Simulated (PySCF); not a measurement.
Input

```
{"job": {"kind": "nmr", "xc": "PBE0", "basis": "pcSseg-1"}, "charge": 0, "multiplicity": 1}
O      1.237367    -0.349830    -1.542400
C      1.898318    -0.276481    -0.552544
O      1.523175     0.261597     0.601892
C      0.201325     0.799035     0.660630
C     -0.843824    -0.272396     0.546733
F     -0.807142    -1.216526     1.504025
C     -1.760341    -0.357172    -0.411224
F     -2.687154    -1.290385    -0.507781
F     -1.886918     0.539668    -1.372978
H      2.930502    -0.646047    -0.446678
H      0.055169     1.525755    -0.144645
H      0.140720     1.282097     1.638943
```

Launched as:

```sh
OMP_NUM_THREADS=1 python probes_run.py task.json out
```

Geometry: GFN2-xTB.

These are results of PBE0/pcSseg-1, SCF density, gas phase, non-relativistic in PySCF 2.14.0, not measurements.

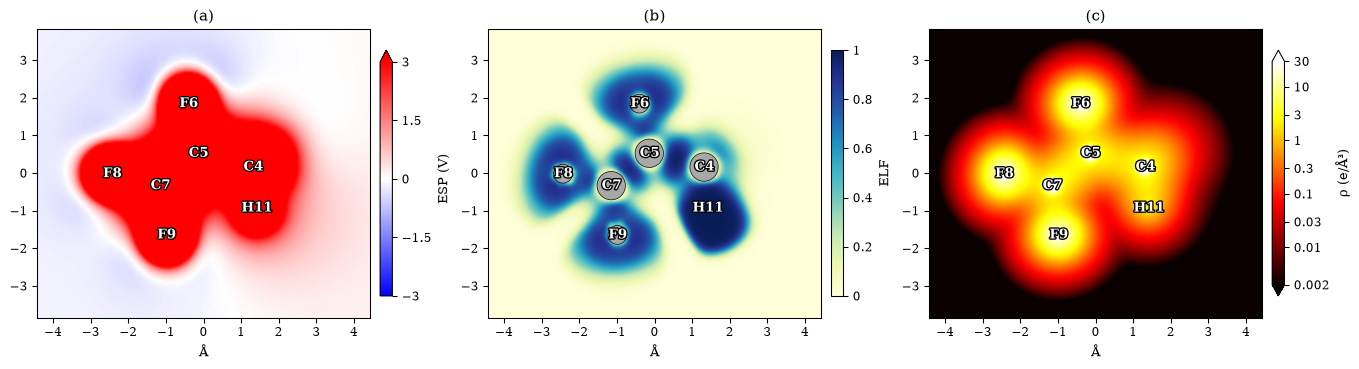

C4H3F3O2 (SMILES O=COCC(F)=C(F)F). (a) molecular electrostatic potential; (b) ELF; (c) total electron density on the plane of atoms C4, C5 and F6. Grey discs cover the atomic cores in the ELF map.

Question: What does the map show?

Answer:
- Atoms in the plane: C, F and H.
- C–F (1.32 Å): the density is about 2.5 e/Å³ at the midpoint; the ELF peaks at about 0.85 between the atoms: a polar covalent bond.
- C–C (1.33 Å): the density is about 2.3 e/Å³ at the midpoint; the ELF peaks at about 0.90 between the atoms (a short, multiple covalent bond).
- C–H (1.09 Å): the density is about 2.1 e/Å³ at the midpoint; the ELF climbs to about 1 towards the hydrogen, as it does in any bond to H: a covalent bond by its length.
- C–C (1.50 Å): ρ at the midpoint is about 1.8 e/Å³; the ELF peaks at about 0.95 between the atoms; a covalent bond.
- The ELF also peaks beside F9, F8 and F6, away from the bonds: lone-pair regions.
- Outside the dense part of the molecule the potential is most negative (−0.6 V) near F6.

The PBE0/pcSseg-1 NMR shielding run behind this (12 atoms in its input) took 13 s of wall time on one thread of AMD EPYC 9R45, with a peak memory of 0.75 GiB. The host was shared with other jobs.
